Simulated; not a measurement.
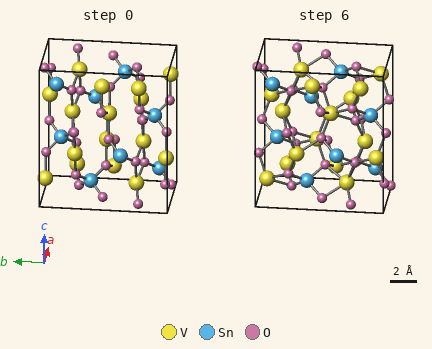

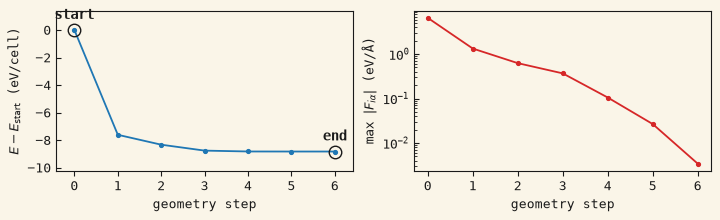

First and last geometry of a relaxation of crystalline V2SnO4 (a generated structure, set up in Fddd), with the history of the run. The picture is a ball-and-stick view of the conventional cell (4 times the calculation's cell), seen from a free direction. Lengths and directions refer to the drawn axes.

The start is a swapped structure.

The calculation used an electronic-structure code, DFT, PAW plane waves, PBE+U. Settings: plane-wave cutoff 420 eV; k-point mesh 4 × 4 × 4; occupations cold; smearing width 0.0102 eV; collinear spin; atoms relaxed in a fixed cell; at most 40 steps.

Question: What do the curves and the structures tell?

Answer: It converged. Over 6 geometry steps the energy falls by 8.827 eV per cell of the calculation. The largest force component goes from 6.5 to 0.0034 eV/Å. The largest moves, 0.45 Å, are those of V atoms. By element the largest moves are V 0.45 Å, O 0.28 Å. Sn stays in place. The cell stays as it was. Some distances before and after: V–V 2.895 → 3.801 Å, O–V 2.871 → 2.304 Å, O–Sn 1.721 → 1.944 Å, O–V 2.217 → 2.273 Å. New near contacts form: O–V (2.87 → 2.30 Å). Bond angles that change, for instance: O–V–O 179.4° → 141.3°, V–O–Sn 130.5° → 110.6°, O–Sn–O 103.7° → 93.8°. The space group stays Fddd (No. 70).

Run time: the run behind this (14 atoms in its input) took 6 min (wall time) on 2 threads of Arm Neoverse V1, with a peak memory of 1.1 GiB. Launch command: `dft run input.yaml --threads 2 --pin off --max-ram 4096MiB --backend cpu --events-out ev --progress --plain --runs-dir out`. The host was shared, and the program was a development build.
